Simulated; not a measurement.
# Simulated STM of SO2 on blue phosphorene, other site

Wanted: filled- and empty-state images of SO2 on blue phosphorene, other site.

Program: an electronic-structure code. Level of theory: plane-wave DFT, PBE-D3(BJ), built-in PAW, in the first sound run; inputs show where later runs differ. Results are calculated unless marked as measured.

## 1. Starting point

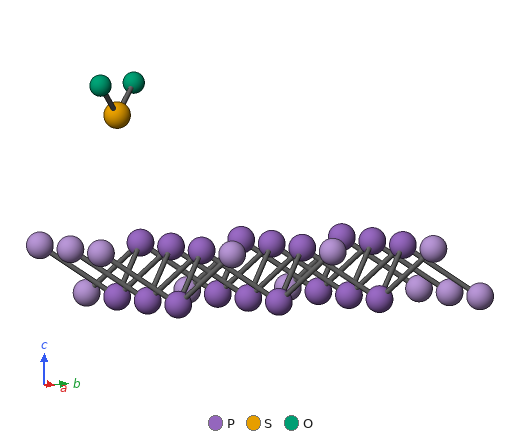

The cell as given, from the side, with the c axis up (phosphorus purple, sulfur orange, oxygen teal). Some periodic images of atoms are drawn too.

The cell holds 21 atoms: 18 P, 1 S and 2 O. Cell: a = 9.840 Å, b = 9.840 Å, c = 22.081 Å, α = 90.0°, β = 90.0°, γ = 120.0°. Vacuum lies along c.

## 2. Relaxation

The structure is relaxed first, because levels and dipoles at a surface follow the positions of the outer atoms.

input.yaml

```yaml
crystal:
  lattice:
    - [9.84, 0.0, 0.0]
    - [-4.92, 8.5216899732, 0.0]
    - [0.0, 0.0, 22.0805359991]
  atoms:
    - { symbol: P, position: [0.22222222, 0.11111111, 0.3849544232] }
    - { symbol: P, position: [0.22222222, 0.44444444, 0.3849544232] }
    - { symbol: P, position: [0.22222222, 0.77777778, 0.3849544232] }
    - { symbol: P, position: [0.55555556, 0.11111111, 0.3849544232] }
    - { symbol: P, position: [0.55555556, 0.44444444, 0.3849544232] }
    - { symbol: P, position: [0.55555556, 0.77777778, 0.3849544232] }
    - { symbol: P, position: [0.88888889, 0.11111111, 0.3849544232] }
    - { symbol: P, position: [0.88888889, 0.44444444, 0.3849544232] }
    - { symbol: P, position: [0.88888889, 0.77777778, 0.3849544232] }
    - { symbol: P, position: [0.11111111, 0.22222222, 0.4411124802] }
    - { symbol: P, position: [0.11111111, 0.55555556, 0.4411124802] }
    - { symbol: P, position: [0.11111111, 0.88888889, 0.4411124802] }
    - { symbol: P, position: [0.44444444, 0.22222222, 0.4411124802] }
    - { symbol: P, position: [0.44444444, 0.55555556, 0.4411124802] }
    - { symbol: P, position: [0.44444444, 0.88888889, 0.4411124802] }
    - { symbol: P, position: [0.77777778, 0.22222222, 0.4411124802] }
    - { symbol: P, position: [0.77777778, 0.55555556, 0.4411124802] }
    - { symbol: P, position: [0.77777778, 0.88888889, 0.4411124802] }
    - { symbol: S, position: [0.2222222222, 0.1111111111, 0.5815076228] }
    - { symbol: O, position: [0.2949903868, 0.0339751761, 0.6150455768] }
    - { symbol: O, position: [0.1494540577, 0.1882470461, 0.6150455768] }
kpoints:
  mp_grid: { grid: [4, 4, 1] }
hamiltonian:
  xc: pbe
  dispersion: d3bj
scf:
  occupations: { method: fermi_dirac, width: 0.05 }
  convergence: { dr2_threshold: 1.0e-08 }
efield:
  axis: 3
  dipole_correction: true
  ramp_position: 0.97
  ramp_width: 0.06
relax:
  f_tol: 0.015
  max_steps: 90
  constraints: [{ sites: [0] }]
output:
  write_potential: true
  write_density: true
  volumetric_format: npy
```

On the command line:

```
$ dft run input.yaml --threads 4 --pin off --max-ram 6144MiB --backend cpu --events-out ev --progress --plain --runs-dir out
```

Numbers of over 12 decimals in the logs are rounded to 6 here.

The log of the run:

```text
Engine: dft, x86_64-unknown-linux-gnu
Pseudopotentials: kind: paw
Pseudopotential: P, paw, valence charge 5, recommended cutoff 420 eV (normal), P.paw
Pseudopotential: S, paw, valence charge 6, recommended cutoff 420 eV (normal), S.paw
Pseudopotential: O, paw, valence charge 6, recommended cutoff 420 eV (normal), O.paw
Functional definition: PBE
  parameter kappa = 0.804
  parameter beta = 0.066725
  exchange = pbe_x(kappa = kappa, mu = beta*pi^2/3)
  correlation = pbe_c(beta = beta)
Crystal: 21 atoms, lattice volume = 1851.529 Å³
Basis set: ecut = 420 eV, 36301 PW (Γ), exchange–correlation on 144×144×300 points (8 copies of the dense FFT grid, shifted against one another)
Bands: 75, of which v1, the nominal top of the filled ones, is band 54 counted from 1 (53 counted from 0)
Symmetry: 1 space group operations
Space group: P1 (ITA 1), of the structure as read, at distance tolerance 1.2e-4 Å
k-points: 10 of 16 (time reversal used)
Non-local potential: P, projectors of the file, l = 0: 2, l = 1: 2, l = 2: 2
Non-local potential: S, projectors of the file, l = 0: 2, l = 1: 2, l = 2: 2
Non-local potential: O, projectors of the file, l = 0: 2, l = 1: 2, l = 2: 1
PAW form: soft (Blöchl's): semilocal exchange-correlation on the pseudo side does not see the compensation charge
PAW one-centre angular grid: P, 110 points (default); XC on 64 Gauss nodes
PAW one-centre angular grid: S, 110 points (default); XC on 64 Gauss nodes
PAW one-centre angular grid: O, 110 points (default); XC on 64 Gauss nodes
Initial density: superposition of atomic densities (neutral atoms: chi_scale 0, normalization atom), corrected by the library's trained network
Initial wavefunctions: pseudopotential atomic-orbital guess
Functional: x = pbe(κ = 0.804, μ = 0.219515), c = pbe(β = 0.066725)
SCF iter   1: F=—  HF=-15640.814218 eV  |F-HF|=—  |Δ(HF+E_count)|=         —  Δρ=2.03e-3  dr2=9.06e-2  ethr=1.77e-3  p=-0.300 e·Å  D=-2.93e-2 V/Å  ΔV_dip=0.65 eV  dr2_dipole=3.52e-5  V_vac-E_F(+/−)=5.81/5.16 eV  ⟨swp⟩=9.2  Hψ=4572  notcnv=0  defer=22
efield: sawtooth ramp at fractional position 0.9700 (set: `efield.ramp_position`, or a place that a band, a saddle search or an elastic batch's reference lends), width 0.0600; the density the first Hamiltonian is built on has a dipole p = -0.300 e·Å; the dipole correction subtracts the counter field D = -2.93e-2 V/Å, which shifts the + side's vacuum level by +0.65 eV against the − side's; the planar-averaged density in the ramp window peaks in size at 5.5e-6 e/Å³
preconditioner: auto → Resta (q_TF=auto, 1.699 Å⁻¹)  ε∞=2.0  [insulator: Δε(μ)=1.717 eV  Ē_g=8.717 eV  σ=0.050 eV  W_gap=1.00  n_scr=148 (ndim 8)  ℏωp=8.8 eV  f_vac=0.706  D(μ)=0.00/eV (n_scr^D=0)  ε∞_Penn≈2.0  vacuum switching on, ρ_ref=5.5e-3 e/Å³]
SCF iter   2: F=—  HF=-15640.794240 eV  |F-HF|=—  |Δ(HF+E_count)|=   2.00e-2  Δρ=1.18e-3  dr2=2.25e-2  ethr=8.39e-5  p=-0.317 e·Å  D=-3.10e-2 V/Å  ΔV_dip=0.68 eV  dr2_dipole=3.34e-4  V_vac-E_F(+/−)=5.89/5.21 eV  ⟨swp⟩=2.3  Hψ=1467  notcnv=0  defer=71
SCF iter   3: F=—  HF=-15640.793215 eV  |F-HF|=—  |Δ(HF+E_count)|=   1.03e-3  Δρ=6.03e-4  dr2=1.10e-2  ethr=2.08e-5  p=-0.342 e·Å  D=-3.35e-2 V/Å  ΔV_dip=0.74 eV  dr2_dipole=4.06e-4  V_vac-E_F(+/−)=5.94/5.20 eV  ⟨swp⟩=2.2  Hψ=1203  notcnv=0  defer=71
SCF iter   4: F=—  HF=-15640.792567 eV  |F-HF|=—  |Δ(HF+E_count)|=   6.47e-4  Δρ=1.86e-4  dr2=1.48e-3  ethr=1.01e-5  p=-0.334 e·Å  D=-3.26e-2 V/Å  ΔV_dip=0.72 eV  dr2_dipole=1.75e-4  V_vac-E_F(+/−)=5.96/5.24 eV  ⟨swp⟩=2.0  Hψ=1173  notcnv=0  defer=71
SCF iter   5: F=—  HF=-15640.792534 eV  |F-HF|=—  |Δ(HF+E_count)|=   3.32e-5  Δρ=9.22e-5  dr2=1.69e-4  ethr=1.37e-6  p=-0.343 e·Å  D=-3.35e-2 V/Å  ΔV_dip=0.74 eV  dr2_dipole=9.31e-6  V_vac-E_F(+/−)=5.97/5.23 eV  ⟨swp⟩=2.2  Hψ=1069  notcnv=0  defer=71
SCF iter   6: F=—  HF=-15640.792640 eV  |F-HF|=—  |Δ(HF+E_count)|=   1.05e-4  Δρ=3.80e-5  dr2=3.00e-5  ethr=1.57e-7  p=-0.342 e·Å  D=-3.34e-2 V/Å  ΔV_dip=0.74 eV  dr2_dipole=1.96e-7  V_vac-E_F(+/−)=5.97/5.23 eV  ⟨swp⟩=2.0  Hψ=1085  notcnv=0  defer=71
SCF iter   7: F=—  HF=-15640.792607 eV  |F-HF|=—  |Δ(HF+E_count)|=   3.26e-5  Δρ=2.06e-5  dr2=8.54e-6  ethr=2.78e-8  p=-0.342 e·Å  D=-3.34e-2 V/Å  ΔV_dip=0.74 eV  dr2_dipole=8.20e-8  V_vac-E_F(+/−)=5.97/5.24 eV  ⟨swp⟩=2.2  Hψ=1181  notcnv=0  defer=71
SCF iter   8: F=—  HF=-15640.792430 eV  |F-HF|=—  |Δ(HF+E_count)|=   1.77e-4  Δρ=6.64e-6  dr2=7.61e-7  ethr=7.90e-9  p=-0.342 e·Å  D=-3.34e-2 V/Å  ΔV_dip=0.74 eV  dr2_dipole=1.99e-8  V_vac-E_F(+/−)=5.97/5.24 eV  ⟨swp⟩=2.6  Hψ=1160  notcnv=0  defer=71
SCF iter   9: F=—  HF=-15640.792431 eV  |F-HF|=—  |Δ(HF+E_count)|=   6.98e-7  Δρ=2.68e-6  dr2=1.53e-7  ethr=7.05e-10  p=-0.342 e·Å  D=-3.34e-2 V/Å  ΔV_dip=0.74 eV  dr2_dipole=9.49e-12  V_vac-E_F(+/−)=5.97/5.24 eV  ⟨swp⟩=2.0  Hψ=974  notcnv=0  defer=71
SCF iter  10: F=—  HF=-15640.792431 eV  |F-HF|=—  |Δ(HF+E_count)|=   2.04e-7  Δρ=7.75e-7  dr2=1.08e-8  ethr=1.42e-10  p=-0.342 e·Å  D=-3.34e-2 V/Å  ΔV_dip=0.74 eV  dr2_dipole=2.18e-11  V_vac-E_F(+/−)=5.97/5.24 eV  ⟨swp⟩=2.6  Hψ=1260  notcnv=0  defer=71
SCF iter  11: F=-15640.792431 eV  HF=-15640.792431 eV  |F-HF|=6.83e-9  |Δ(HF+E_count)|=   4.87e-8  Δρ=2.92e-7  dr2=1.06e-9  ethr=9.26e-12  p=-0.341 e·Å  D=-3.34e-2 V/Å  ΔV_dip=0.74 eV  dr2_dipole=3.84e-12  V_vac-E_F(+/−)=5.97/5.24 eV  ⟨swp⟩=9.2  Hψ=4764  notcnv=0
SCF 1 converged in 11 iterations: F = -15640.792431 eV  dr2 = 1.06e-9
  greatest PAW one-centre occupation: 0.884 electrons in one spin orbital (limit 2), on the O atom at site 20 (counted from 0), in its partial waves of l = 0
relax step   1: F+E_penalty+E_count = -15640.79243090 eV  Δ(F+E_penalty+E_count) = +0.000e0 eV  max|allowed force component| = 1.067e0 eV/Å  Δτ_max = 0.0000 Å  (11 SCF iters, accepted)
Initial density: handed on by an earlier stage of this run
Initial wavefunctions: those handed on with the density
iter 1 solved again at ethr=5.07e-5 eV; its pass at ethr=3.10e-3 eV (dr2=5.48e-2 eV) is discarded
SCF iter   1: F=—  HF=-15640.825052 eV  |F-HF|=—  |Δ(HF+E_count)|=         —  Δρ=2.98e-3  dr2=5.47e-2  ethr=5.07e-5  p=-0.341 e·Å  D=-3.34e-2 V/Å  ΔV_dip=0.74 eV  dr2_dipole=2.04e-7  V_vac-E_F(+/−)=5.96/5.22 eV  ⟨swp⟩=2.0  Hψ=3135  notcnv=0  defer=109
[...]
relax step  39: F+E_penalty+E_count = -15640.91860646 eV  Δ(F+E_penalty+E_count) = -3.746e-5 eV  max|allowed force component| = 3.741e-2 eV/Å  Δτ_max = 0.0076 Å  (6 SCF iters, accepted)
SCF iter   1: F=—  HF=-15640.918819 eV  |F-HF|=—  |Δ(HF+E_count)|=         —  Δρ=2.12e-4  dr2=3.10e-4  ethr=3.56e-6  p=-0.180 e·Å  D=-1.76e-2 V/Å  ΔV_dip=0.39 eV  dr2_dipole=3.08e-7  V_vac-E_F(+/−)=5.57/5.18 eV  ⟨swp⟩=3.1  Hψ=1737  notcnv=0  defer=111
efield: sawtooth ramp at fractional position 0.9700 (set: `efield.ramp_position`, or a place that a band, a saddle search or an elastic batch's reference lends), width 0.0600; the density the first Hamiltonian is built on has a dipole p = -0.180 e·Å; the dipole correction subtracts the counter field D = -1.76e-2 V/Å, which shifts the + side's vacuum level by +0.39 eV against the − side's; the planar-averaged density in the ramp window peaks in size at 3.2e-7 e/Å³
SCF iter   2: F=—  HF=-15640.918755 eV  |F-HF|=—  |Δ(HF+E_count)|=   6.46e-5  Δρ=1.05e-4  dr2=7.40e-5  ethr=2.87e-7  p=-0.179 e·Å  D=-1.75e-2 V/Å  ΔV_dip=0.39 eV  dr2_dipole=1.31e-7  V_vac-E_F(+/−)=5.56/5.18 eV  ⟨swp⟩=2.0  Hψ=1337  notcnv=0  defer=111
SCF iter   3: F=—  HF=-15640.918828 eV  |F-HF|=—  |Δ(HF+E_count)|=   7.35e-5  Δρ=9.53e-5  dr2=1.76e-4  ethr=6.85e-8  p=-0.178 e·Å  D=-1.74e-2 V/Å  ΔV_dip=0.38 eV  dr2_dipole=2.53e-7  V_vac-E_F(+/−)=5.56/5.18 eV  ⟨swp⟩=3.0  Hψ=1392  notcnv=0  defer=111
SCF iter   4: F=—  HF=-15640.918801 eV  |F-HF|=—  |Δ(HF+E_count)|=   2.77e-5  Δρ=1.00e-5  dr2=1.71e-6  ethr=6.85e-8  p=-0.178 e·Å  D=-1.74e-2 V/Å  ΔV_dip=0.38 eV  dr2_dipole=6.49e-9  V_vac-E_F(+/−)=5.56/5.18 eV  ⟨swp⟩=3.0  Hψ=1205  notcnv=0  defer=111
SCF iter   5: F=—  HF=-15640.918627 eV  |F-HF|=—  |Δ(HF+E_count)|=   1.73e-4  Δρ=3.58e-6  dr2=6.08e-7  ethr=1.59e-9  p=-0.178 e·Å  D=-1.74e-2 V/Å  ΔV_dip=0.38 eV  dr2_dipole=1.85e-11  V_vac-E_F(+/−)=5.56/5.18 eV  ⟨swp⟩=3.0  Hψ=1216  notcnv=0  defer=111
SCF iter   6: F=-15640.918627 eV  HF=-15640.918627 eV  |F-HF|=3.16e-9  |Δ(HF+E_count)|=   9.88e-8  Δρ=7.77e-7  dr2=7.38e-9  ethr=9.26e-12  p=-0.178 e·Å  D=-1.74e-2 V/Å  ΔV_dip=0.38 eV  dr2_dipole=5.57e-11  V_vac-E_F(+/−)=5.56/5.18 eV  ⟨swp⟩=10.8  Hψ=6632  notcnv=0
SCF 40 converged in 6 iterations: F = -15640.918627 eV  dr2 = 7.38e-9
relax step  40: F+E_penalty+E_count = -15640.91862721 eV  Δ(F+E_penalty+E_count) = -2.076e-5 eV  max|allowed force component| = 3.962e-3 eV/Å  Δτ_max = 0.0078 Å  (6 SCF iters, accepted)
NSCF: frozen V_eff on 10 k-points
the band table was solved once a step of the walk had ended and its energy, with any forces and stress, was formed, with the checks that follow a solve (5095 applications of the Hamiltonian). They found nothing against the state; the energy, forces and stress were not computed again (output.eigenvalues in the input reference)
WARN: The output density's exchange-correlation potential varies sharply where the density is thin. Do not read a vacuum level from v_tot or v_xc, or from such a field of the output density. On a cell that repeats whose density bears no net charge and no dipole along the vacuum's axis use v_es (v_loc + v_h of the components); under efield.dipole_correction with no amplitude use v_es + v_field, which holds any externa [...]
SCF converged after 6 iterations
Free energy (F): -15640.918627 eV
Harris-Foulkes:  -15640.918627 eV  (|F-HF|=3.16e-9)
Internal energy: -15640.918627 eV  (E = F + TS)
E sigma→0 (E₀):  -15640.918627 eV
Entropy (-TS):   -0.000000 eV (-0.000 meV/atom)
Fermi energy:    -2.836828 eV
Dipole field:    D = -0.017418 V/Å  (p = -0.178227 e·Å, saw-weighted, corrected)
Work function:   Φ+ = 5.5615 eV   Φ− = 5.1769 eV
Levels:          The Fermi level and band energies are counted from a zero that moves with the ramp; work functions are not
--- Per-component energies (eV) ---
  E_band       = -1026.387669
  E_kinetic    = 1704.734425
  E_local      = -30903.077686  (includes V_loc(G=0)·N_el)
  E_nonlocal   = 736.488939
  E_hartree    = 14500.952903
  E_xc         = -1338.653359
  E_vxc        = -1351.842947  (∫ρ·V_xc dr)
  E_paw        = -11164.369496  (= ΣΔE_a)
  E_vpaw       = -212.209311  (= ΣTr[D̂ρ^β])
  E_aug_tail   = 0.004830  (compensation charges beyond the density's cutoff)
  E_efield     = 0.001552  (sawtooth field / dipole correction)
  E_vefield    = -2.392405  (∫n·V_field dr)
  E_ewald      = 10827.084456
  E_disp       = -4.085191  (pairwise vdW)
  E_smearing   = -0.000000  (= −TS)
  E_closure    = -0.000000  (closes the sum)
  Σ components = -15640.918627   (vs F -15640.918627, Δ=0.00e0)
--- Forces (eV/Å), atoms counted from 1 ---
  atom   1  P      0.00169489     0.00135153    -0.00011333
  atom   2  P      0.00047350    -0.00010370     0.00010579
  atom   3  P     -0.00081546     0.00146667     0.00152612
  atom   4  P      0.00066752    -0.00026154     0.00121282
  atom   5  P     -0.00085930     0.00093980    -0.00055531
  atom   6  P      0.00061388    -0.00069733    -0.00045781
  atom   7  P     -0.00031965     0.00032683     0.00105794
  atom   8  P      0.00027544     0.00059931     0.00000553
  atom   9  P     -0.00148001    -0.00086964    -0.00001806
  atom  10  P     -0.00092962    -0.00013766    -0.00094923
  atom  11  P      0.00069280    -0.00188893    -0.00085555
  atom  12  P     -0.00148776     0.00025369     0.00025615
  atom  13  P      0.00097358     0.00077988    -0.00100263
  atom  14  P      0.00011440    -0.00003637     0.00048819
  atom  15  P      0.00098201    -0.00019754    -0.00068334
  atom  16  P      0.00006033     0.00077349    -0.00012370
  atom  17  P      0.00031406    -0.00263440    -0.00050104
  atom  18  P     -0.00059167     0.00081457     0.00057145
  atom  19  S      0.00011198    -0.00396211    -0.00053671
  atom  20  O     -0.00046487     0.00109673     0.00043028
  atom  21  O      0.00002610     0.00241631     0.00011028
  max |Σ_I F_I| component: 5.22e-5 eV/Å
--- Band table (eV; the first three rows and the last of 10) ---
  k-point 0: bands = [... 50 lower, -4.0700, -4.0103, -3.9709, -3.9685, -1.9758, -1.9180, -1.9108, -1.8921, ... 17 higher]
  k-point 1: bands = [... 50 lower, -4.0912, -3.8717, -3.8635, -3.8134, -1.8973, -1.6090, -1.5709, -1.3401, ... 17 higher]
  k-point 2: bands = [... 50 lower, -3.9919, -3.9069, -3.8108, -3.7649, -1.8581, -1.5674, -0.9411, -0.9086, ... 17 higher]
  k-point 9: bands = [... 50 lower, -3.9725, -3.9094, -3.8292, -3.7616, -1.8530, -1.5682, -0.9409, -0.9092, ... 17 higher]
--- Relaxed structure (40 steps of the walk, 36 accepted, 0 SCFs on fresh bases) ---
  F+E_penalty+E_count = -15640.91862721 eV   max|allowed force component| = 3.962e-3 eV/Å
  atoms:
    - { symbol: P, position: [0.222222, 0.111111, 0.3849544232] }
    - { symbol: P, position: [0.221292, 0.442124, 0.387054] }
    - { symbol: P, position: [0.222594, 0.772976, 0.385941] }
    - { symbol: P, position: [0.553888, 0.107639, 0.385953] }
    - { symbol: P, position: [0.554128, 0.442074, 0.387000] }
    - { symbol: P, position: [0.553946, 0.774490, 0.387282] }
    - { symbol: P, position: [0.887139, 0.107650, 0.385979] }
    - { symbol: P, position: [0.887628, 0.441841, 0.385868] }
    - { symbol: P, position: [0.883927, 0.773007, 0.385880] }
    - { symbol: P, position: [0.109200, 0.218408, 0.442271] }
    - { symbol: P, position: [0.108409, 0.551919, 0.443012] }
    - { symbol: P, position: [0.110039, 0.886641, 0.438738] }
    - { symbol: P, position: [0.442589, 0.218405, 0.442246] }
    - { symbol: P, position: [0.442946, 0.552464, 0.443668] }
    - { symbol: P, position: [0.443398, 0.886841, 0.443083] }
    - { symbol: P, position: [0.776398, 0.219464, 0.441980] }
    - { symbol: P, position: [0.776822, 0.551922, 0.442947] }
    - { symbol: P, position: [0.776918, 0.886738, 0.443032] }
    - { symbol: S, position: [0.098603, -0.140144, 0.579305] }
    - { symbol: O, position: [0.187499, -0.221893, 0.583946] }
    - { symbol: O, position: [-0.071768, -0.232316, 0.584591] }
```

It took 15 min on 4 threads of Intel Xeon Platinum 8375C at 2.90GHz (Ice Lake), shared host; peak memory 3.4 GiB; 60 min of CPU time.

Step by step (22 of 40):

| step | energy less that of the first step (eV) | largest force component (eV/Å) |
| --- | --- | --- |
| 1 | 0.0000 | 1.0672 |
| 3 | -0.0167 | 0.8535 |
| 5 | -0.0332 | 0.0463 |
| 7 | -0.0353 | 0.1051 |
| 8 | -0.0317 | 0.5605 |
| 10 | -0.0379 | 0.2387 |
| 12 | -0.0411 | 0.5383 |
| 14 | -0.0563 | 0.2403 |
| 16 | -0.0716 | 0.4285 |
| 18 | -0.0857 | 0.3219 |
| 20 | -0.0938 | 0.2974 |
| 21 | -0.1037 | 0.1725 |
| 23 | -0.1096 | 0.2379 |
| 25 | -0.1034 | 0.3867 |
| 27 | -0.1153 | 0.0572 |
| 29 | -0.1191 | 0.1997 |
| 31 | -0.1189 | 0.2991 |
| 33 | -0.1251 | 0.1882 |
| 34 | -0.1252 | 0.1755 |
| 36 | -0.1259 | 0.1114 |
| 38 | -0.1261 | 0.0745 |
| 40 | -0.1262 | 0.0040 |

Relaxation steps 3, 8, 25, 31 were tried and not accepted.

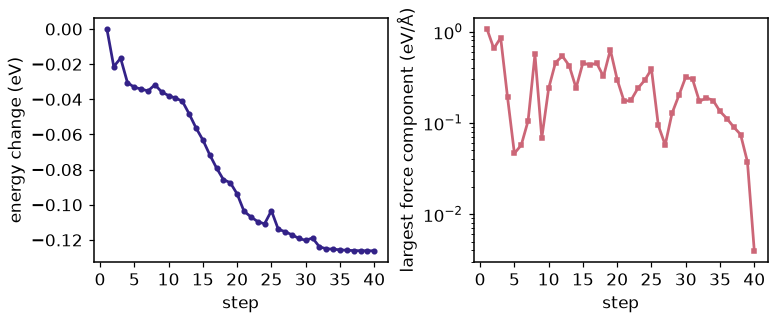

Energy and largest force along the relaxation.

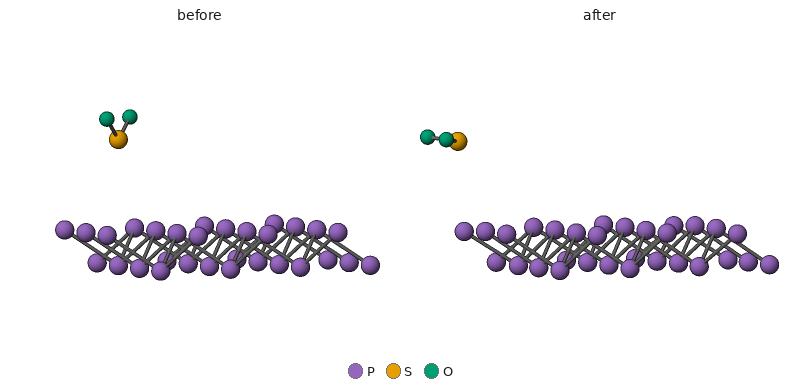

The structure before and after the relaxation, drawn at the same scale.

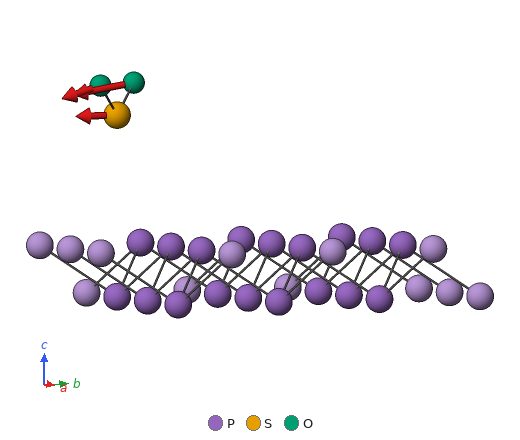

Displacements in the relaxation, scaled; the longest in the cell stands for 3.65 Å. Some periodic images of atoms are drawn too.

The atoms that moved most (Å):

| atom | dx | dy | dz | length |
| --- | --- | --- | --- | --- |
| O21 | -0.108 | -3.584 | -0.672 | 3.648 |
| O20 | 0.201 | -2.180 | -0.687 | 2.295 |
| S19 | 0.020 | -2.141 | -0.049 | 2.142 |
| P14 | 0.000 | -0.026 | 0.056 | 0.062 |
| P6 | 0.000 | -0.028 | 0.051 | 0.059 |
| P12 | 0.001 | -0.019 | -0.052 | 0.056 |
| P3 | 0.027 | -0.041 | 0.022 | 0.054 |
| P11 | -0.009 | -0.031 | 0.042 | 0.053 |

Numbers from this step:

```
dipole along the normal        : -0.1782 e·Å
step between the vacuum levels : 0.3846 eV
```

The relaxation took 40 steps and lowered the energy by 0.13 eV; the largest force on the free atoms ends at 0.0040 eV/Å.

The gap is 1.78 eV.

(Part 1 of 3 ends here.)

[Logs are printed without paths, hosts, clocks, repeated set-up lines and the standing remarks that a program may print on its own settings, such as how far it seeks lower states.]

[Hosts, paths, dates, database ids (printed as entryN), source tags and the programs' standing remarks are cut or masked in the printed files.]
